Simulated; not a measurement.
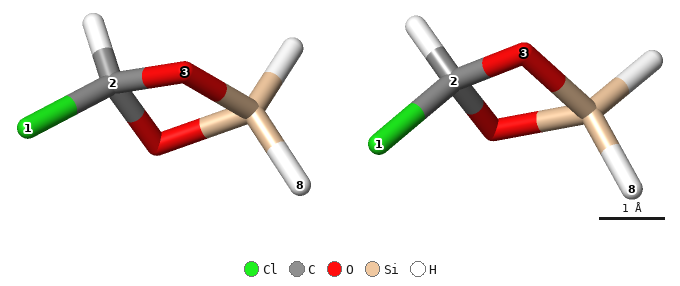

Two geometries of CH3ClO2Si (coarse preliminary run), drawn at one scale. One is the start of a relaxation, the other its converged end. Style: stick. Shown at a tilt.

Theory: RKS PBE-D4/def2-SVP. Set-up: force threshold 0.03 eV/Å; at most 200 steps.

Which of the two is the end point?

Answer. The right one is the relaxed one. The start comes from a force field. After 6 geometry steps the energy has fallen by 13.2 kcal/mol. The largest force component goes from 2.9 to 0.0058 eV/Å. The atom that moves furthest after the best rigid fit is an H atom (0.37 Å). Largest moves by element: H 0.37 Å, Cl 0.31 Å, O 0.31 Å, C 0.06 Å, Si 0.04 Å. Near-neighbour distances that change, for instance: C–Cl 1.725 → 1.820 Å, H–Si 1.431 → 1.496 Å, C–O 1.473 → 1.413 Å, O–Si 1.664 → 1.718 Å. Among the angles between lasting bonds that change: H–Si–H 121.7° → 111.4°, O–C–O 94.0° → 103.5°, O–Si–H 109.6° → 116.4°. Among other motions, torsion angles change about C–O by about 20°, C–O by about 20°.

A run of the calculation behind this (8 atoms in its input) took 14 s of wall time on 2 threads of Arm Neoverse V1. The command was `dft run in.yaml --threads 2 --pin off --events-out ev --progress --plain --max-ram 4352MiB`. The host was shared with other jobs. The program was a development build.
